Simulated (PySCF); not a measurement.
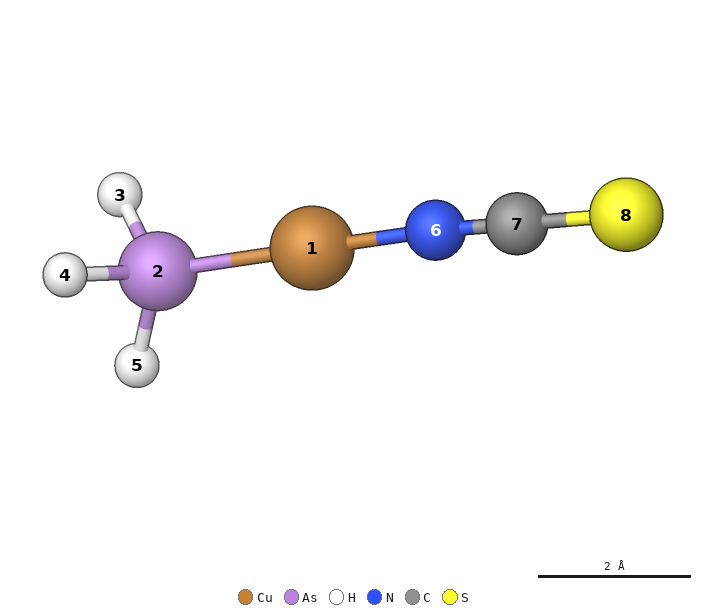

Atoms carry their numbers in the input. The species is neutral and a spin singlet. The geometry was computed by an optimisation with PBE0-D3(BJ)/def2-SVP. No frequency run is at hand to confirm it as a minimum.

Give these bond angles: As2–Cu1–N6, Cu1–As2–H3, Cu1–As2–H5, H3–As2–H4, H3–As2–H5, Cu1–N6–C7, N6–C7–S8.

```csv
angle,degrees
As2–Cu1–N6,179.7
Cu1–As2–H3,118.9
Cu1–As2–H5,119.8
H3–As2–H4,98.0
H3–As2–H5,98.0
Cu1–N6–C7,176.6
N6–C7–S8,179.8
```

Cost: the PBE0-D3(BJ)/def2-SVP geometry optimisation behind this (8 atoms in its input) took 60 s on one thread of Arm Neoverse V2, with a peak memory of 0.51 GiB. The host was shared, so the time is rough.
